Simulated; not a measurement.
# Gap series from Zn(0001) / 4.0 Å vacuum / Zn(0001), part 2 of 2

The current across several gaps between the same faces, first Zn(0001) / 4.0 Å vacuum / Zn(0001).

unnamed code; plane-wave DFT, PBE, PAW files; density and current solved under bias between two reservoirs (Landauer), atoms on ideal sites; PAW set soft_1.

So far. Step 2 (Gap of 4.0 Å): I/V at 0.4 V is 0.1813 G0 per cell.

## (3) Gap of 5.5 Å, plane to plane

The gap changes to 5.5 Å.

The cell differs from the one that the last finished run ended in (c 62.520 → 64.020 Å).

File input.yaml:

```yaml
crystal:
  lattice:
    - [2.6648, 0.0, 0.0]
    - [-1.3324, 2.307784496, 0.0]
    - [0.0, 0.0, 64.0203]
  atoms:
    - { symbol: Zn, position: [0.3333333333, 0.6666666667, 0.1093403186] }
    - { symbol: Zn, position: [0.6666666667, 0.3333333333, 0.1479741582] }
    - { symbol: Zn, position: [0.3333333333, 0.6666666667, 0.1866079978] }
    - { symbol: Zn, position: [0.6666666667, 0.3333333333, 0.2252418374] }
    - { symbol: Zn, position: [0.3333333333, 0.6666666667, 0.2638756769] }
    - { symbol: Zn, position: [0.6666666667, 0.3333333333, 0.3025095165] }
    - { symbol: Zn, position: [0.3333333333, 0.6666666667, 0.3411433561] }
    - { symbol: Zn, position: [0.6666666667, 0.3333333333, 0.3797771957] }
    - { symbol: Zn, position: [0.3333333333, 0.6666666667, 0.4184110352] }
    - { symbol: Zn, position: [0.6666666667, 0.3333333333, 0.4570448748] }
    - { symbol: Zn, position: [0.6666666667, 0.3333333333, 0.5429551252] }
    - { symbol: Zn, position: [0.3333333333, 0.6666666667, 0.5815889648] }
    - { symbol: Zn, position: [0.6666666667, 0.3333333333, 0.6202228043] }
    - { symbol: Zn, position: [0.3333333333, 0.6666666667, 0.6588566439] }
    - { symbol: Zn, position: [0.6666666667, 0.3333333333, 0.6974904835] }
    - { symbol: Zn, position: [0.3333333333, 0.6666666667, 0.7361243231] }
    - { symbol: Zn, position: [0.6666666667, 0.3333333333, 0.7747581626] }
    - { symbol: Zn, position: [0.3333333333, 0.6666666667, 0.8133920022] }
    - { symbol: Zn, position: [0.6666666667, 0.3333333333, 0.8520258418] }
    - { symbol: Zn, position: [0.3333333333, 0.6666666667, 0.8906596814] }
kpoints:
  mp_grid: { grid: [8, 8, 1] }
hamiltonian:
  xc: pbe
  pseudopotentials: { kind: paw, paw: { folder: soft_1 } }
scf:
  occupations: { method: fermi_dirac, width: 0.1 }
  max_iter: 80
output:
  current_voltage:
    leads: [[4, 6], [14, 16]]
    bias: [0.4, 0.8]
    kmesh: [18, 18]
    de: 0.036
    electrode_ends: [9, 10]
  write_potential: true
  write_density: true
  volumetric_format: npy
```

Launch:

```sh
dft run input.yaml --threads 4 --pin off --max-ram 15360MiB --backend cpu --events-out ev --progress --plain --runs-dir out
```

Numbers of over 12 decimals in the logs are rounded to 6 here.

The log of the run:

```text
[...]
Crystal: 20 atoms, lattice volume = 393.711 Å³
Basis set: ecut = 420 eV, 7839 PW (Γ)
Bands: 144, of which v1, the nominal top of the filled ones, is band 120 counted from 1 (119 counted from 0)
Symmetry: 12 space group operations
[...]
k-points: 10 of 64 (time reversal used)
[...]
SCF iter   1: F=—  HF=-66381.902029 eV  |F-HF|=—  |Δ(HF+E_count)|=         —  Δρ=4.78e-2  dr2=7.81e0  ethr=3.10e-3  ⟨swp⟩=9.8  Hψ=7578  notcnv=0  defer=48
[...]
SCF iter  10: F=-66379.880409 eV  HF=-66379.880409 eV  |F-HF|=1.83e-8  |Δ(HF+E_count)|=   6.65e-8  Δρ=2.02e-6  dr2=3.42e-8  ethr=4.17e-11  ⟨swp⟩=2.2  Hψ=4364  notcnv=0
SCF 1 converged in 10 iterations: F = -66379.880409 eV  dr2 = 3.42e-8
[...]
bias +0 V, iteration  1: dr2 6.70e-2 eV, mean Fermi level 7.4778 eV
bias +0 V, iteration  2: dr2 1.07e-3 eV, mean Fermi level 7.4720 eV
bias +0 V, iteration  3: dr2 5.66e-4 eV, mean Fermi level 7.4740 eV
bias +0 V, iteration  4: dr2 7.82e-5 eV, mean Fermi level 7.4736 eV
bias +0 V, iteration  5: dr2 5.13e-6 eV, mean Fermi level 7.4733 eV
bias +0 V, iteration  6: dr2 3.47e-7 eV, mean Fermi level 7.4732 eV
bias +0 V, iteration  7: dr2 5.48e-8 eV, mean Fermi level 7.4732 eV
bias +0.4 V, iteration  1: dr2 3.95e1 eV, mean Fermi level 7.5017 eV
bias +0.4 V, iteration  2: dr2 7.13e0 eV, mean Fermi level 7.4758 eV
bias +0.4 V, iteration  3: dr2 7.64e-2 eV, mean Fermi level 7.4741 eV
bias +0.4 V, iteration  4: dr2 1.18e-4 eV, mean Fermi level 7.4737 eV
bias +0.4 V, iteration  5: dr2 1.85e-5 eV, mean Fermi level 7.4734 eV
bias +0.4 V, iteration  6: dr2 3.50e-6 eV, mean Fermi level 7.4735 eV
bias +0.4 V, iteration  7: dr2 8.54e-7 eV, mean Fermi level 7.4735 eV
bias +0.4 V, iteration  8: dr2 1.10e-7 eV, mean Fermi level 7.4735 eV
bias +0.4 V, iteration  9: dr2 1.17e-8 eV, mean Fermi level 7.4735 eV
bias +0.8 V, iteration  1: dr2 1.30e-4 eV, mean Fermi level 7.4741 eV
bias +0.8 V, iteration  2: dr2 2.01e-5 eV, mean Fermi level 7.4743 eV
bias +0.8 V, iteration  3: dr2 1.18e-6 eV, mean Fermi level 7.4744 eV
bias +0.8 V, iteration  4: dr2 2.66e-7 eV, mean Fermi level 7.4745 eV
bias +0.8 V, iteration  5: dr2 1.03e-8 eV, mean Fermi level 7.4745 eV
transmission: 137 of 1369 steps passed
transmission: 277 of 1369 steps passed
[...]
transmission: 1369 of 1369 steps passed
[...]
SCF converged after 10 iterations
Free energy (F): -66379.880409 eV
[...]
Internal energy: -66379.671446 eV  (E = F + TS)
E sigma→0 (E₀):  -66379.775927 eV
Entropy (-TS):   -0.208963 eV (-10.448 meV/atom)
Fermi energy:    7.479841 eV
[...]
--- Band table (eV; the first three rows and the last of 10) ---
  k-point 0: bands = [... 116 lower, 2.5581, 2.5774, 3.6930, 3.7351, 4.5013, 4.5563, 5.9422, 6.0094, ... 20 higher]
  k-point 1: bands = [... 116 lower, 3.0110, 3.0303, 4.0746, 4.1074, 5.1236, 5.1724, 6.4067, 6.4797, ... 20 higher]
  k-point 2: bands = [... 116 lower, 4.2149, 4.2323, 5.1783, 5.1981, 6.7760, 6.8173, 7.8119, 7.8939, ... 20 higher]
  k-point 9: bands = [... 116 lower, 7.7457, 7.7495, 7.7498, 7.7556, 8.8839, 8.8885, 8.9073, 8.9123, ... 20 higher]
--- Current–voltage curve ---
[...]
electrodes : end at 29.26 and 34.76 Å
  density    : 175 bands, filled at a thermal energy of 1.000e-1 eV; current at 300 K
[...]
At 0 V the conductance is 1.1896e-6 S, 1.9343e13 S/m².
```

Elapsed: 5.1 min, on 4 threads of Arm Neoverse V1, shared host; peak memory 1.8 GiB; 18 min of CPU time.

Numbers from this step:

```
free energy                               : -66379.8804 eV
energy at zero smearing                   : -66379.7759 eV
Fermi energy                              : 7.480 eV
conductance at 0 V                        : 1.93e13 S/m²
conductance at 0 V per cell               : 0.01535 G₀
current at 0.4 V                          : 4.57e-7 A
voltage drop at 0.4 V                     : 0.3959 V
current at 0.8 V                          : 8.76e-7 A
voltage drop at 0.8 V                     : 0.7922 V
I/V at the lowest positive bias, per cell : 0.01474 G₀
```

Cell area 6.150 Å². Current through one cell, I against bias:

```csv
bias (V),"current through one cell, I (μA)"
0.000,0
0.400,0.457
0.800,0.876
```

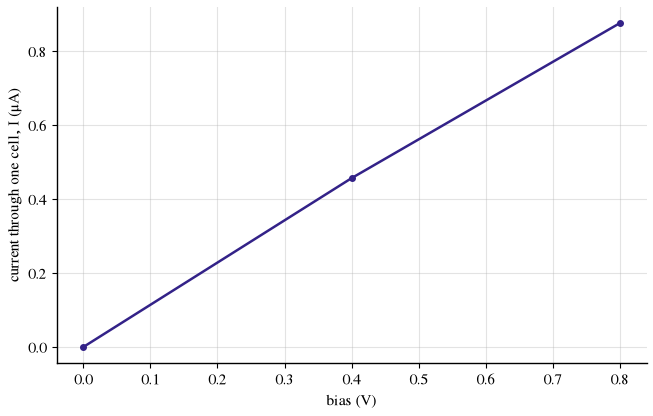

Current through one cell, I, plotted against bias.

Curves for up to five of the biases; the window between the two Fermi levels is ±V/2. The transmission per spin, zone mean by energy, zero at the mean Fermi level; read off at these points:

| energy (eV) | 0 V | 0.4 V | 0.8 V |
| --- | --- | --- | --- |
| -0.6 | - | - | 0.00852 |
| -0.5 | - | - | 0.00972 |
| -0.4 | - | 0.0106 | 0.0105 |
| -0.3 | - | 0.0116 | 0.0111 |
| -0.2 | 0.0131 | 0.0124 | 0.0117 |
| -0.1 | 0.0143 | 0.0133 | 0.0128 |
| 0.0 | 0.0153 | 0.0149 | 0.0136 |
| 0.1 | 0.0166 | 0.0160 | 0.0147 |
| 0.2 | 0.0179 | 0.0170 | 0.0165 |
| 0.3 | - | 0.0187 | 0.0179 |
| 0.4 | - | 0.0201 | 0.0190 |
| 0.5 | - | - | 0.0211 |
| 0.6 | - | - | 0.0227 |

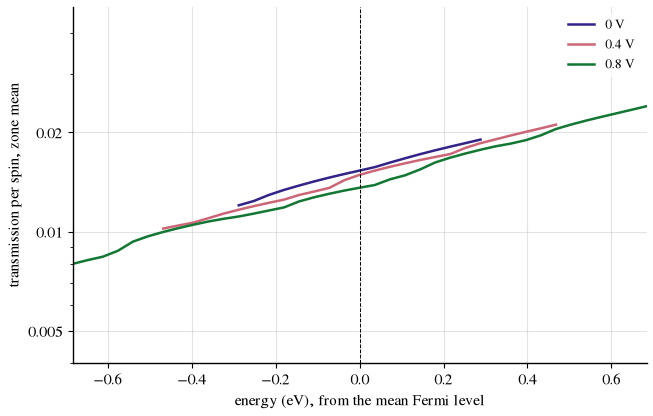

Transmission per spin, zone mean, plotted against energy.

Table of open channels of the leads at 0 V, zone mean by energy, zero at the Fermi level:

| energy (eV) | channels left | channels right |
| --- | --- | --- |
| -0.288 | 0.688 | 0.688 |
| -0.252 | 0.725 | 0.725 |
| -0.216 | 0.688 | 0.688 |
| -0.180 | 0.688 | 0.688 |
| -0.144 | 0.651 | 0.651 |
| -0.108 | 0.651 | 0.651 |
| -0.072 | 0.651 | 0.651 |
| -0.036 | 0.651 | 0.651 |
| 0.000 | 0.651 | 0.651 |
| 0.036 | 0.688 | 0.688 |
| 0.072 | 0.688 | 0.688 |
| 0.108 | 0.651 | 0.651 |
| 0.144 | 0.645 | 0.645 |
| 0.180 | 0.645 | 0.645 |
| 0.216 | 0.645 | 0.645 |
| 0.252 | 0.654 | 0.654 |
| 0.288 | 0.707 | 0.707 |

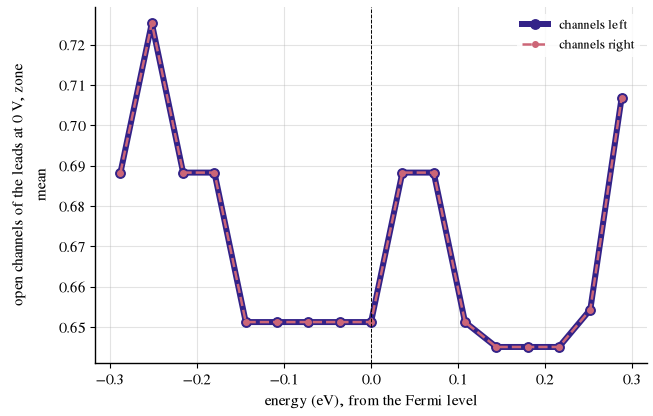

Open channels of the leads at 0 V, zone mean, plotted against energy.

Hartree potential energy less that at 0 V, planar mean against z:

```
z (Å)  0.4 V (eV)  0.8 V (eV)
    0    -0.00462     -0.0114
    5       0.180       0.359
   10       0.201       0.402
   15       0.200       0.401
   20       0.198       0.397
   25       0.198       0.396
   30       0.194       0.388
   35      -0.194      -0.387
   40      -0.199      -0.398
   45      -0.195      -0.389
   50      -0.200      -0.399
   55      -0.200      -0.398
   60      -0.152      -0.311
```

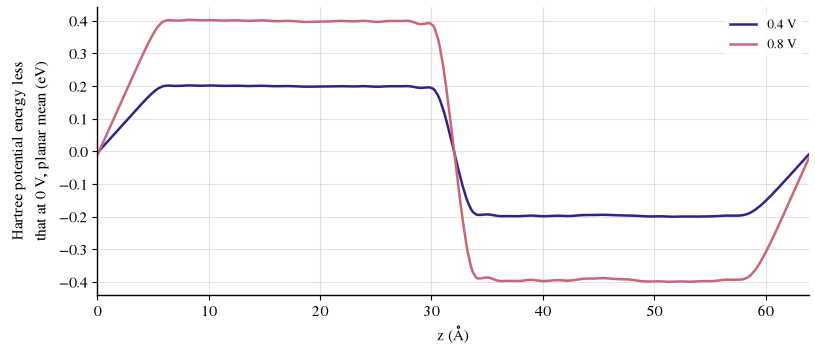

Hartree potential energy less that at 0 V, planar mean against z.

I/V at 0.4 V is 0.01474 G0 per cell, against 0.1813 at 4 Å.

By hand for the two widest gaps: β = ln(0.181/0.0147) / (5.5 − 4) Å = 1.67 Å⁻¹, and ħ²β²/8m = 0.9525 eV Å² × β² = 2.67 eV.

## (4) Differences of the sweep at 4.0 Å

This step: plane-wave DFT, PBE, PAW files; density and current solved under bias between two reservoirs (Landauer), differences of the sweep; PAW set soft_1.

The dI/dV by differences by bias:

```
bias (V)  dI/dV by differences (G0 a cell)
   0.200                             0.181
   0.600                             0.146
```

## (5) Differences of the sweep at 5.5 Å

dI/dV by differences against bias:

```csv
bias (V),dI/dV by differences (G0 a cell)
0.200,0.0147
0.600,0.0135
```

## (6) The decay with the gap

This step: plane-wave DFT, PBE, PAW files; density and current solved under bias between two reservoirs (Landauer), atoms on ideal sites; fit of ln against the gap; PAW set soft_1.

Conductance at 0 V against gap:

| gap (Å) | conductance at 0 V (S/m²) |
| --- | --- |
| 4.000 | 2.5e14 |
| 5.500 | 1.9e13 |

Current at 0.8 V against gap:

| gap (Å) | current at 0.8 V (μA) |
| --- | --- |
| 4.000 | 10.1 |
| 5.500 | 0.876 |

## (7) Results

```
I/V at 0.4 V, gap 4 Å                         : 0.1813 G0 per cell
I/V at 0.4 V, gap 5.5 Å                       : 0.01474 G0 per cell
decay constant β between the two widest gaps  : 1.67 Å⁻¹
apparent barrier ħ²β²/8m from the widest gaps : 2.67 eV
```

What this shows: Between the two widest gaps the current (at 0.4 V) falls by a factor of 5.3 per ångström (β = 1.7 Å⁻¹), an apparent barrier of 2.7 eV. The gaps are counted from plane to plane of nuclei. An apparent barrier under the work function is expected while the two surface potentials overlap. At 0.8 V the share of the bias that falls between the cuts in the two leads rises from 89 % at 4 Å to 99.0 % at 5.5 Å. On every other k-point the current at 4 Å differs by up to 7.2 % (at 0.4 V), a sign, though no proof, that the mesh serves.

[Logs are printed without paths, hosts, clocks, repeated set-up lines and the standing remarks that a program may print on its own settings, such as how far it seeks lower states.]

[Hosts, paths, dates, database ids (printed as entryN), source tags and the programs' standing remarks are cut or masked in the printed files.]
